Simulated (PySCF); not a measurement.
## Electronic structure of H$_{8}$HfN$_{4}$ (Hf(NH2)4) in real space

```tsv
atom	x (Å)	y (Å)	z (Å)
Hf	0.0000	0.0000	0.0000
N	1.2037	1.2221	1.1224
H	2.0513	0.9044	1.5896
H	1.1211	2.2238	1.2762
N	-1.2037	-1.1224	1.2221
H	-1.1211	-1.2762	2.2238
H	-2.0513	-1.5895	0.9043
N	1.2037	-1.2221	-1.1224
H	1.1211	-2.2238	-1.2762
H	2.0513	-0.9044	-1.5896
N	-1.2037	1.1224	-1.2221
H	-2.0513	1.5895	-0.9043
H	-1.1211	1.2762	-2.2238
```

Core potentials replace the inner electrons of Hf.

Computed with PySCF, RKS PBE0, Hf def2-SVP with ECP60, N def2-SVP, H def2-SVP; non-relativistic Hamiltonian with scalar-relativistic core potentials where named; density fitting.

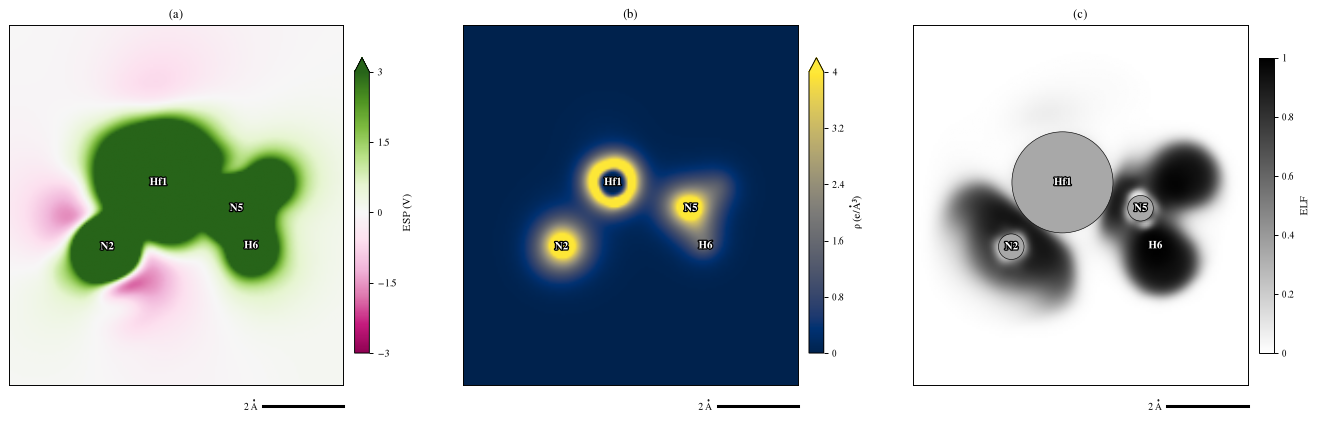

Figure 1. (a) molecular electrostatic potential; (b) electron density; (c) electron localisation function on the plane of atoms N2, Hf1 and N5. Grey discs cover the atomic cores in the ELF map.

What do the fields say about this system?

Answer.
- The section cuts through Hf, N and H sites.
- Hf–N (2.05 Å): the density is about 0.77 e/Å³ at the midpoint; the ELF peaks at about 0.90 in the valence shell of N, 0.6 Å from its nucleus, and is about 0.25 at the midpoint.
- N–H (1.02 Å): ρ is about 2.8 e/Å³ halfway; the ELF climbs to about 1 towards the hydrogen, as it does in any bond to H.
- In this plane, outside the dense part of the molecule, the potential is most negative (−1.9 V) near N2 and N5.

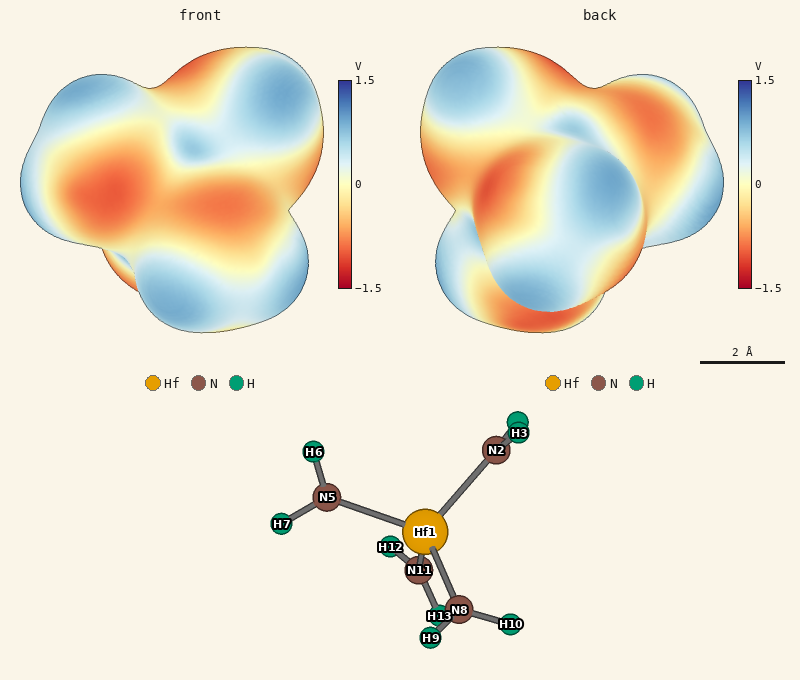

Figure 2. The electrostatic potential painted on the density surface at 0.001 e/bohr³, seen from the front and from behind; the colour scale runs from red (negative) to blue (positive). The bare structure is drawn below in the same view.

Which sites attract a positive test charge, and which a negative one?

Answer. A positive charge is drawn to the negative regions and a negative charge to the positive ones. The most negative region (about −1.0 V) lies over N2, N5, N8 and N11, the most positive (about +0.9 V) over the H atoms.

What dipole moment does the calculation give?

Answer. Its dipole moment is zero.

Timing: the PySCF run behind this (13 atoms in its input) needed 35 s (wall time) on 2 threads of Arm Neoverse V1. The host was shared with other jobs, which can slow a run.
